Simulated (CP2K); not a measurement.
# MNDO run of Si2H5SBrO (SMILES O[SiH](Br)S[SiH3])

What is the vertical electron affinity of Si2H5SBrO at MNDO? 

The calculation is run with CP2K 2026.2.

7 further runs of the same task are left out: 3 that didn't finish, 4 set aside as unsound or not needed.

## Step 1: The structure to begin with

The species is Si2H5SBrO (10 atoms), meant as a singlet with charge 0. SMILES: `O[SiH](Br)S[SiH3]`. The shape comes from a force field and isn't a relaxed structure. This is one conformer, not always the lowest.

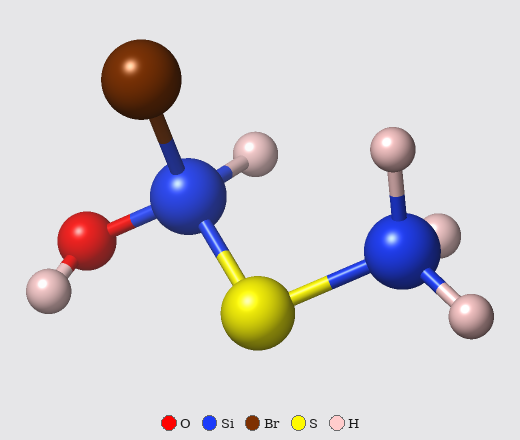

Viewed from a chosen angle; oxygen red, silicon blue, bromine brown, sulfur yellow, hydrogen pink.

## Step 2: A single-point energy at MNDO

The input, molecule.xyz:

```xyz
10

O     -1.461400     1.859200     1.230600
Si    -0.265300     0.902700     0.786900
Br     0.553900     0.069200     2.627600
S     -1.090200    -0.628700    -0.353400
Si     0.658200    -1.251400    -1.299300
H     -2.332500     1.455600     1.438200
H      0.773500     1.670500     0.023600
H      0.410700    -2.376200    -2.180800
H      1.642900    -1.633800    -0.207700
H      1.193200    -0.118300    -2.062700
```

The input, job.inp:

```
&FORCE_EVAL
 METHOD QUICKSTEP
 &DFT
  CHARGE 0
  MULTIPLICITY 1
  &QS
   METHOD MNDO
   EPS_DEFAULT 1.0E-10
   &SE
    &COULOMB
     CUTOFF [angstrom] 50
     RC_RANGE [angstrom] 0
    &END COULOMB
    &EXCHANGE
     CUTOFF [angstrom] 50
     RC_RANGE [angstrom] 0
    &END EXCHANGE
   &END SE
  &END QS
  &POISSON
   PERIODIC NONE
   POISSON_SOLVER ANALYTIC
  &END POISSON
  &SCF
   SCF_GUESS ATOMIC
   EPS_SCF 1.0E-06
   MAX_SCF 80
   ADDED_MOS 2
   &DIAGONALIZATION
    ALGORITHM STANDARD
   &END DIAGONALIZATION
   &MIXING
    METHOD DIRECT_P_MIXING
    ALPHA 0.4
   &END MIXING
  &END SCF
  &PRINT
   &MOMENTS
    PERIODIC F
    REFERENCE COM
    MAX_MOMENT 1
   &END MOMENTS
   &MO ON
    ENERGIES T
    OCCUPATION_NUMBERS T
    NDIGITS 6
    &EACH
     QS_SCF 0
    &END EACH
    ADD_LAST NUMERIC
   &END MO
   &HIRSHFELD OFF
   &END HIRSHFELD
  &END PRINT
 &END DFT
 &SUBSYS
  &CELL
   ABC [angstrom] 16 16.2 16.8
   PERIODIC NONE
  &END CELL
  &TOPOLOGY
   COORD_FILE_NAME molecule.xyz
   COORD_FILE_FORMAT XYZ
   &CENTER_COORDINATES
   &END CENTER_COORDINATES
  &END TOPOLOGY
 &END SUBSYS
&END FORCE_EVAL

&GLOBAL
 PROJECT job
 RUN_TYPE ENERGY
 PRINT_LEVEL MEDIUM
&END GLOBAL
```

Launch:

```bash
OMP_NUM_THREADS=1 cp2k.psmp -i job.inp > job.out 2>&1
```

Standard output:

```text
CP2K| version string:                                       CP2K version 2026.2
 CP2K| Input file name                                                   job.inp

 GLOBAL| Basis set file name                                           BASIS_SET
 GLOBAL| Potential file name                                           POTENTIAL
 GLOBAL| Coordinate file name                                       molecule.xyz
 GLOBAL| Method name                                                        CP2K
 GLOBAL| Project name                                                        job
 GLOBAL| Run type                                                         ENERGY
 GLOBAL| FFT library                                                       FFTW3
 GLOBAL| Diagonalization library                                       ScaLAPACK
 GLOBAL| Global print level                                               MEDIUM
 GLOBAL| Total number of message passing processes                             1
 GLOBAL| Number of threads for this process                                    1
 GLOBAL| CPU model name                                 Intel(R) Xeon(R) 6975P-C

 CELL| Volume [angstrom^3]:                                          4354.560000
 CELL| Vector a [angstrom]:      16.000     0.000     0.000   |a| =    16.000000
 CELL| Vector b [angstrom]:       0.000    16.200     0.000   |b| =    16.200000
 CELL| Vector c [angstrom]:       0.000     0.000    16.800   |c| =    16.800000
 CELL| Angle (b,c), alpha [degree]:                                    90.000000
 CELL| Angle (a,c), beta  [degree]:                                    90.000000
 CELL| Angle (a,b), gamma [degree]:                                    90.000000
 CELL| Numerically orthorhombic:                                             YES
 CELL| Periodicity                                                          NONE

 GENERATE|  Preliminary Number of Bonds generated:                             0
 GENERATE|  Achieved consistency in connectivity generation.

                                   2008 - 2015

 SEMIEMPIRICAL|                             Coulomb Integral cutoff/taper values
 SEMIEMPIRICAL| Cutoff [a.u.]                                             94.486
 SEMIEMPIRICAL| Taper  [a.u.]                                             94.486
 SEMIEMPIRICAL| Range  [a.u.]                                              0.000

 SEMIEMPIRICAL|                            Exchange Integral cutoff/taper values
 SEMIEMPIRICAL| Cutoff [a.u.]                                             94.486
 SEMIEMPIRICAL| Taper  [a.u.]                                             94.486
 SEMIEMPIRICAL| Range  [a.u.]                                              0.000

 ATOMIC KIND INFORMATION

  1. Atomic kind: O                                     Number of atoms:       1

     Orbital Basis Set                                             Oxygen_STO-6G

       Number of orbital shell sets:                                           2
       Number of orbital shells:                                               2
       Number of primitive Cartesian functions:                               12
       Number of Cartesian basis functions:                                    4
       Number of spherical basis functions:                                    4
       Norm type:                                                              2

     AE Potential information for                                         Oxygen
       Gaussian exponent of the core charge distribution:               3.753049
       Electronic configuration (s p d ...):                       2   4   0   0

  2. Atomic kind: Si                                    Number of atoms:       2

     Orbital Basis Set                                            Silicon_STO-6G

       Number of orbital shell sets:                                           2
       Number of orbital shells:                                               2
       Number of primitive Cartesian functions:                               12
       Number of Cartesian basis functions:                                    4
       Number of spherical basis functions:                                    4
       Norm type:                                                              2

     AE Potential information for                                        Silicon
       Gaussian exponent of the core charge distribution:               1.623245
       Electronic configuration (s p d ...):                       2   2   0   0

  3. Atomic kind: Br                                    Number of atoms:       1

     Orbital Basis Set                                            Bromine_STO-6G

       Number of orbital shell sets:                                           2
       Number of orbital shells:                                               2
       Number of primitive Cartesian functions:                               12
       Number of Cartesian basis functions:                                    4
       Number of spherical basis functions:                                    4
       Norm type:                                                              2

     AE Potential information for                                        Bromine
       Gaussian exponent of the core charge distribution:               1.538935
       Electronic configuration (s p d ...):                       2   5   0   0

  4. Atomic kind: S                                     Number of atoms:       1

     Orbital Basis Set                                             Sulfur_STO-6G

       Number of orbital shell sets:                                           2
       Number of orbital shells:                                               2
       Number of primitive Cartesian functions:                               12
       Number of Cartesian basis functions:                                    4
       Number of spherical basis functions:                                    4
       Norm type:                                                              2

     AE Potential information for                                         Sulfur
       Gaussian exponent of the core charge distribution:               1.922338
       Electronic configuration (s p d ...):                       2   4   0   0

  5. Atomic kind: H                                     Number of atoms:       5

     Orbital Basis Set                                           Hydrogen_STO-6G

       Number of orbital shell sets:                                           1
       Number of orbital shells:                                               1
       Number of primitive Cartesian functions:                                6
       Number of Cartesian basis functions:                                    1
       Number of spherical basis functions:                                    1
       Norm type:                                                              2

     AE Potential information for                                       Hydrogen
       Gaussian exponent of the core charge distribution:              12.500000
       Electronic configuration (s p d ...):                       1   0   0   0

 MOLECULE KIND INFORMATION

 All atoms are their own molecule, skipping detailed information

 TOTAL NUMBERS AND MAXIMUM NUMBERS

  Total number of            - Atomic kinds:                                   5
                             - Atoms:                                         10
                             - Shell sets:                                    15
                             - Shells:                                        15
                             - Primitive Cartesian functions:                 90
                             - Cartesian basis functions:                     25
                             - Spherical basis functions:                     25

  Maximum angular momentum of the orbital basis functions:                     1

 MODULE QUICKSTEP: ATOMIC COORDINATES IN ANGSTROM

   Atom Kind Element         X             Y             Z       Z(eff)     Mass
      1    1 O     8      6.883400     10.217700      9.407200   6.0000  15.9994
      2    2 Si   14      8.079500      9.261200      8.963500   4.0000  28.0855
      3    3 Br   35      8.898700      8.427700     10.804200   7.0000  79.9040
      4    4 S    16      7.254600      7.729800      7.823200   6.0000  32.0650
      5    2 Si   14      9.003000      7.107100      6.877300   4.0000  28.0855
      6    5 H     1      6.012300      9.814100      9.614800   1.0000   1.0079
      7    5 H     1      9.118300     10.029000      8.200200   1.0000   1.0079
      8    5 H     1      8.755500      5.982300      5.995800   1.0000   1.0079
      9    5 H     1      9.987700      6.724700      7.968900   1.0000   1.0079
     10    5 H     1      9.538000      8.240200      6.113900   1.0000   1.0079

 SCF PARAMETERS         Density guess:                                    ATOMIC
                        --------------------------------------------------------
                        max_scf:                                              80
                        max_scf_history:                                       0
                        max_diis:                                              4
                        --------------------------------------------------------
                        eps_scf:                                        1.00E-06
                        eps_scf_history:                                0.00E+00
                        eps_diis:                                       1.00E-01
                        eps_eigval:                                     1.00E-05
                        --------------------------------------------------------
                        level_shift [a.u.]:                             0.000000
                        added MOs                                         2    0
                        --------------------------------------------------------
                        Mixing method:                           DIRECT_P_MIXING
                        --------------------------------------------------------
                        No outer SCF

 PW_GRID| Information for grid number                                          1
 PW_GRID| Cutoff [a.u.]                                                      1.0
 PW_GRID| spherical cutoff:                                                   NO
 PW_GRID|   Bounds   1             -7       7                Points:          15
 PW_GRID|   Bounds   2             -7       7                Points:          15
 PW_GRID|   Bounds   3             -7       7                Points:          15
 PW_GRID| Volume element (a.u.^3)   8.707         Volume (a.u.^3)     29386.0278
 PW_GRID| Grid span                                                    FULLSPACE

 POISSON| Solver                                                        ANALYTIC
 POISSON| Periodicity                                                       NONE

 Extrapolation method: initial_guess

 Number of electrons:                                                         32
 Number of occupied orbitals:                                                 16
 Number of molecular orbitals:                                                18

 Number of orbital functions:                                                 25
 Number of independent orbital functions:                                     25

 SCF WAVEFUNCTION OPTIMIZATION

  Step     Update method      Time    Convergence         Total energy    Change
  ------------------------------------------------------------------------------
     1 P_Mix/Diag. 0.40E+00    0.0     0.75807262       -37.0315383378 -3.70E+01
     2 P_Mix/Diag. 0.40E+00    0.0     0.45438062       -38.7218285119 -1.69E+00
     3 P_Mix/Diag. 0.40E+00    0.0     0.28351913       -39.9527929383 -1.23E+00
     4 P_Mix/Diag. 0.40E+00    0.0     0.17661683       -40.7749617281 -8.22E-01
     5 P_Mix/Diag. 0.40E+00    0.0     0.11019436       -41.3009653946 -5.26E-01
     6 P_Mix/Diag. 0.40E+00    0.0     0.06899828       -41.6297259546 -3.29E-01
     7 DIIS/Diag.  0.75E-02    0.0     0.10858630       -41.8325034016 -2.03E-01
     8 P_Mix/Diag. 0.40E+00    0.0     0.00270713       -42.1492881608 -3.17E-01
     9 DIIS/Diag.  0.18E-03    0.0     0.00272693       -42.1492927236 -4.56E-06
    10 DIIS/Diag.  0.37E-03    0.0     0.00103732       -42.1493050098 -1.23E-05
    11 DIIS/Diag.  0.44E-03    0.0     0.00013631       -42.1493025180  2.49E-06
    12 DIIS/Diag.  0.45E-03    0.0     0.00007922       -42.1493023153  2.03E-07
    13 DIIS/Diag.  0.46E-03    0.0     0.00309847       -42.1493020730  2.42E-07
    14 DIIS/Diag.  0.65E-04    0.0     0.00020601       -42.1493076229 -5.55E-06
    15 DIIS/Diag.  0.39E-04    0.0     0.00020289       -42.1493076803 -5.74E-08
    16 DIIS/Diag.  0.96E-05    0.0     0.00004476       -42.1493077070 -2.67E-08
    17 DIIS/Diag.  0.37E-05    0.0     0.00002142       -42.1493077084 -1.43E-09
    18 DIIS/Diag.  0.55E-06    0.0     0.00000216       -42.1493077087 -2.57E-10
    19 DIIS/Diag.  0.18E-06    0.0     0.00000029       -42.1493077087 -6.26E-12

  *** SCF run converged in    19 steps ***

  Core-core repulsion energy [eV]:                           2058.22226821712502
  Core Hamiltonian energy [eV]:                             -1886.38839808111652
  Two-electron integral energy [eV]:                        -2637.54972297000813
  Electronic energy [eV]:                                   -3205.16325956612036

  Total energy [eV]:                                        -1146.94099134899557

  Atomic reference energy [eV]:                              1143.09126772119953
  Heat of formation [kcal/mol]:                               -88.77674289214795

 MO| EIGENVALUES AND OCCUPATION NUMBERS
 MO|
 MO|  Index      Eigenvalue [a.u.]        Eigenvalue [eV]             Occupation
 MO|      1              -1.500044             -40.818263               2.000000
 MO|      2              -0.945251             -25.721580               2.000000
 MO|      3              -0.892514             -24.286546               2.000000
 MO|      4              -0.725320             -19.736956               2.000000
 MO|      5              -0.681487             -18.544195               2.000000
 MO|      6              -0.605943             -16.488538               2.000000
 MO|      7              -0.539171             -14.671581               2.000000
 MO|      8              -0.528485             -14.380803               2.000000
 MO|      9              -0.468353             -12.744542               2.000000
 MO|     10              -0.466533             -12.695012               2.000000
 MO|     11              -0.455620             -12.398043               2.000000
 MO|     12              -0.442449             -12.039655               2.000000
 MO|     13              -0.431745             -11.748373               2.000000
 MO|     14              -0.430203             -11.706425               2.000000
 MO|     15              -0.404132             -10.996993               2.000000
 MO|     16              -0.385306             -10.484702               2.000000
 MO|     17              -0.025226              -0.686435               0.000000
 MO|     18              -0.001303              -0.035445               0.000000
 MO| Sum:                                                              32.000000
 MO| E(Fermi):           -0.385306 a.u.        -10.484702 eV
 MO| Band gap:            0.360080 a.u.          9.798268 eV

 POPULATION ANALYSIS

  # Atom   Element   Kind        Atomic population                    Net charge
       1      O         1                 6.593161                     -0.593161
       2      Si        2                 2.621497                      1.378503
       5      Si        2                 2.603295                      1.396705
       3      Br        3                 7.444166                     -0.444166
       4      S         4                 6.755186                     -0.755186
       6      H         5                 0.761232                      0.238768
       7      H         5                 1.243473                     -0.243473
       8      H         5                 1.309627                     -0.309627
       9      H         5                 1.326283                     -0.326283
      10      H         5                 1.342080                     -0.342080
 # Total charge                          32.000000                      0.000000

 SE_DIPOLE| Dipole type                                             non-periodic
 SE_DIPOLE| Moment [a.u.]          -0.38770957      -0.22165777       0.98686420
 SE_DIPOLE| Moment [Debye]         -0.98545934      -0.56339780       2.50835837
 SE_DIPOLE| Derivative [a.u.]       0.00000000       0.00000000       0.00000000

 ENERGY| Total FORCE_EVAL ( QS ) energy [hartree]            -42.149307708679885

 MEMORY| Estimated peak process memory [MiB]                                 187

 -------------------------------------------------------------------------------
 ----                             MULTIGRID INFO                            ----
 -------------------------------------------------------------------------------
 total grid count     :          2970              cutoff [a.u.]            1.00

 -------------------------------------------------------------------------------
 -                                                                             -
 -                                T I M I N G                                  -
 -                                                                             -
 -------------------------------------------------------------------------------
 SUBROUTINE                       CALLS  ASD         SELF TIME        TOTAL TIME
                                MAXIMUM       AVERAGE  MAXIMUM  AVERAGE  MAXIMUM
 CP2K                                 1  1.0    0.003    0.003    0.037    0.037
 qs_energies                          1  2.0    0.000    0.000    0.029    0.029
 scf_env_do_scf                       1  3.0    0.000    0.000    0.027    0.027
 scf_env_do_scf_inner_loop           19  4.0    0.001    0.001    0.027    0.027
 qs_scf_new_mos                      19  5.0    0.000    0.000    0.020    0.020
 calculate_dm_sparse                 19  6.0    0.000    0.000    0.010    0.010
 cp_dbcsr_plus_fm_fm_t               19  7.0    0.000    0.000    0.010    0.010
 dbcsr_multiply_generic              19  8.0    0.000    0.000    0.007    0.007
 qs_ks_update_qs_env                 19  5.0    0.000    0.000    0.005    0.005
 rebuild_ks_matrix                   19  6.0    0.000    0.000    0.005    0.005
 build_se_fock_matrix                19  7.0    0.000    0.000    0.005    0.005
 make_m2s                            38  9.0    0.000    0.000    0.004    0.004
 eigensolver_simple                  19  6.0    0.000    0.000    0.003    0.003
 build_fock_matrix_coulomb           19  8.0    0.001    0.001    0.003    0.003
 qs_init_subsys                       1  2.0    0.000    0.000    0.003    0.003
 -------------------------------------------------------------------------------

 -------------------------------------------------------------------------------
```

Run time: 0.95 s. Hardware: 1 thread of Intel Xeon 6975P-C (Granite Rapids), shared host; peak memory 0.18 GiB.

(Part 1 of 2 ends here.)
